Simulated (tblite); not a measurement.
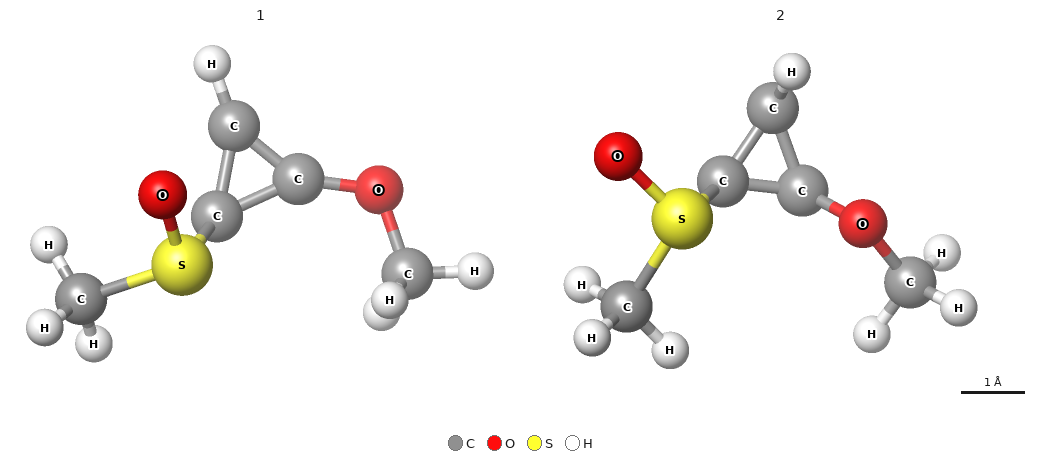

Two geometries of C$_{5}$H$_{7}$O$_{2}$S (multiplicity 2), drawn at one scale. One is the start of a relaxation, the other its converged end. A ball-and-stick model, seen at a tilt.

All numbers below come from tblite, GFN2-xTB geometry optimisation, gas phase. 

> Which of the two is the end point?

Structure 1 is the relaxed one. The atom that moves furthest after the best rigid fit is an O atom (1.30 Å). By element the largest moves are O 1.30 Å, H 1.25 Å, S 0.81 Å, C 0.60 Å. Near-neighbour distances that change, for instance: C–C 1.322 → 1.445 Å, C–S 1.762 → 1.845 Å, C–C 1.418 → 1.335 Å, C–O 1.376 → 1.304 Å. Bond angles that change, for instance: O–C–C 120.2° → 148.2°, C–C–H 122.0° → 148.6°, C–C–H 122.8° → 148.8°. Groups turn about C–O by about 120°, C–S by about 65°. After 176 geometry steps the energy has fallen by 52.7 kcal/mol.

The GFN2-xTB geometry optimisation behind this (15 atoms in its input) took 0.97 s on one thread of Arm Neoverse V2, with a peak memory of 0.18 GiB. The host was shared with other jobs.
